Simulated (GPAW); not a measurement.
## In chain with one Pd atom in line: current against bias, fitted and tested on a withheld row

System: In chain with one Pd atom in line, 12 In and 1 Pd in the cell. Cell as run: a = 9.000, b = 9.000, c = 37.824 Å, angles 90.0, 90.0, 90.0°, 13 atoms. From the study “Geometry or basis: what sets the conductance of an In chain with one Pd atom in line”.

Method: GPAW LCAO, PAW setups; relaxation of the junction within the symmetry of its start, lead ends held; GPAW LCAO, PAW setups; Landauer transmission from Green's functions with principal layers (ASE), zero bias (GPAW 26.7.0). Settings shared by all rows: DZP basis, PBE, grid spacing 0.2 Å, smearing width 0.1 eV, energies (-2, 2, 0.025) eV, broadening 0.0001 eV, 1×1×2 SCF mesh, 13 k-points along the leads, period 8.85 Å, temperature 300 K. The leads kept an estimated spacing and the cell its length, so the junction may be under some tension or compression. The geometry comes from the orbital basis, which tends to overbind, and kept the symmetry of the start, so a structure of lower symmetry may lie lower. The run had no spin polarisation, so a magnetic state, which chains and small molecules with open shells often have, wasn't tested. Spin-orbit coupling is left out, which matters for the heavy atoms here. The currents use the zero-bias T(E) throughout, which holds only while the bias is small against the distance to the nearest feature.

Current through one cell, from the zero-bias transmission. not self-consistent under bias; the bias window is split evenly.

Computed values, one withheld:

| bias (V) | current (μA) |
| --- | --- |
| 0.1 | 9.4 |
| 0.2 | 18.5 |
| 0.5 | 42.4 |
| 1 | ? |
| 1.5 | 116.4 |
| 2 | 160.3 |

Choose a law, fit it, and give the withheld current (bias = 1 V).

**Law.** With a transmission fixed at zero bias and a window split evenly, the current is odd in the bias: the first term is the conductance and the next ones follow the change of the transmission across the window. In symbols, I = c1 V + c3 V³ + c5 V⁵, with current in μA.

**Fit.** Least squares on 5 rows gives c1 = 87.917, c3 = -8.0147 and c5 = 1.5185.

| bias (V) | computed | fit | computed − fit |
| --- | --- | --- | --- |
| 0.1 | 9.4 | 8.78 | 0.62 |
| 0.2 | 18.5 | 17.52 | 0.98 |
| 0.5 | 42.4 | 43.00 | -0.60 |
| 1.5 | 116.4 | 116.36 | 0.04 |
| 2 | 160.3 | 160.31 | -0.01 |

In this fit the linear term is a conductance of 1.13 G₀ (G₀ = 77.48 μS).

**Prediction.** At bias = 1 V the law predicts 81.42 μA. The computed value is 79.4 μA, 2.02 below the prediction (2.5 % of it). The row lies between fitted rows, so this is an interpolation. The miss is 3.5 times the rms residual of the fit, 0.58.

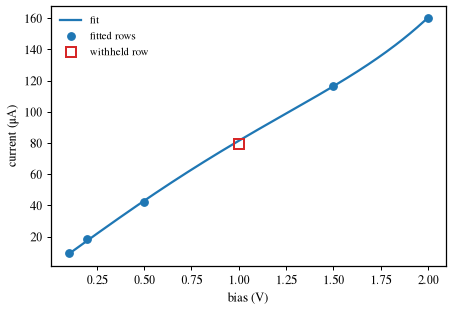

The rows, the fitted law and the withheld row.

Cost of the run (GPAW, transmission, PBE, LCAO, In12Pd, 13 atoms, k-mesh 1×1×2, basis dzp, transverse mesh 1×1): 78 s of wall time on 1 thread of Arm Neoverse V1, shared host.

[Hosts, paths, dates, database ids (printed as entryN), source tags and the programs' standing remarks are cut or masked in the printed files.]
